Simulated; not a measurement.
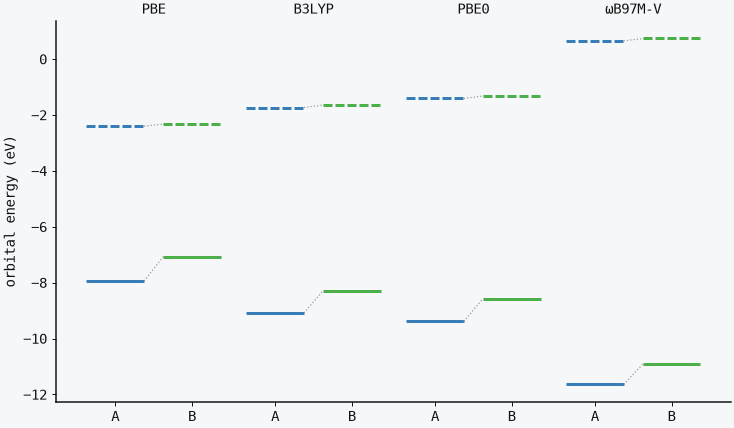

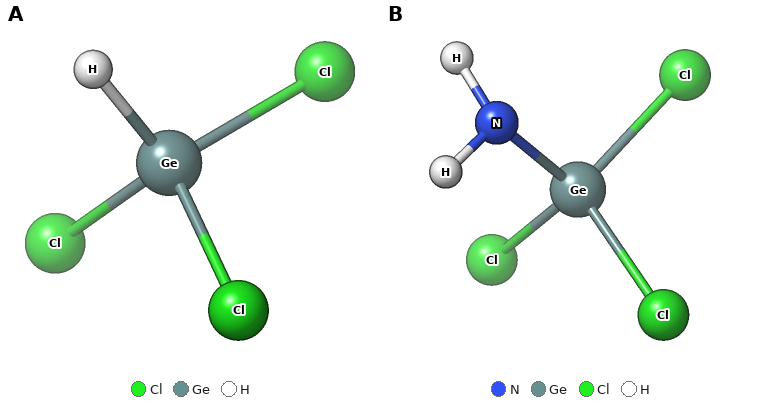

One change: A, GeHCl₃ (SMILES [Cl][GeH]([Cl])[Cl]), becomes B, GeNH₂Cl₃ (SMILES [NH2][Ge]([Cl])([Cl])[Cl]). H on Ge is replaced by NH₂. HOMO (solid) and LUMO (dashed) computed in def2-TZVPP at PBE0-D4/def2-TZVP geometries, both minima by their frequencies, gas phase. Empty levels above zero depend strongly on the basis.

What does the change do to HOMO and LUMO?

Answer. PBE: the HOMO rises by 0.87 eV, the LUMO rises by 0.07 eV, and the separation goes from 5.54 to 4.75 eV. B3LYP: the HOMO rises by 0.79 eV, the LUMO rises by 0.09 eV, and the separation goes from 7.35 to 6.65 eV. PBE0: the HOMO rises by 0.82 eV, the LUMO rises by 0.09 eV, and the separation goes from 7.98 to 7.25 eV. ωB97M-V: the HOMO rises by 0.73 eV, the LUMO rises by 0.09 eV, and the separation goes from 12.29 to 11.65 eV.

Do the functionals agree on the effect?

Answer. They agree on the direction for both levels; the HOMO shift lies between 0.73 and 0.87 eV and the LUMO shift between 0.07 and 0.09 eV, while the separations themselves differ by up to 6.9 eV between functionals.
